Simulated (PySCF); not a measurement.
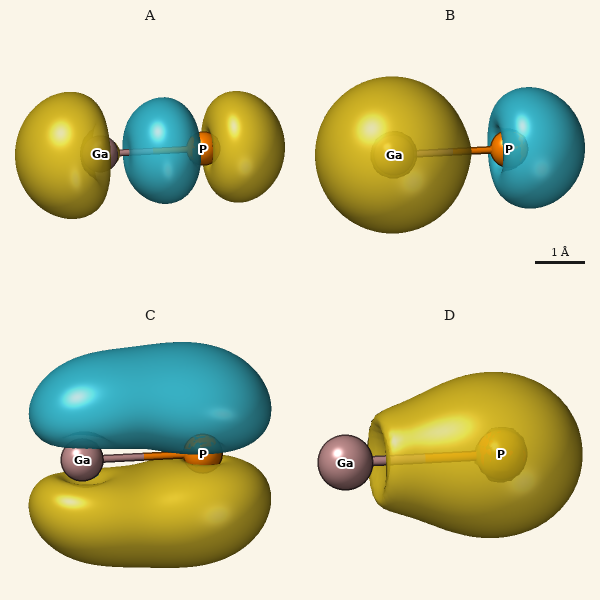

Figure. GaP (triplet). Four frontier β-spin orbitals, each drawn at the value that holds 80 % of its norm (yellow and cyan are the two phases), in no order; of a degenerate pair one member is drawn.

Computed with PBE0/cc-pVTZ(-PP), non-relativistic Hamiltonian with scalar-relativistic core potentials where named, at a bond length of 2.466 Å (PySCF 2.14.0).

Name the orbitals and rank them from lowest to highest energy.

Orbital D: σ, occupied in this spin, −14.10 eV; mainly on P (85 %).
Orbital B: σ, occupied in this spin, −9.75 eV; shared between the atoms (Ga 70 %, P 30 %).
Orbital A: σ, occupied in this spin, −5.51 eV; shared between the atoms (Ga 45 %, P 55 %).
Orbital C: π, empty in this spin, −3.19 eV; bonding, with no node between the atoms.
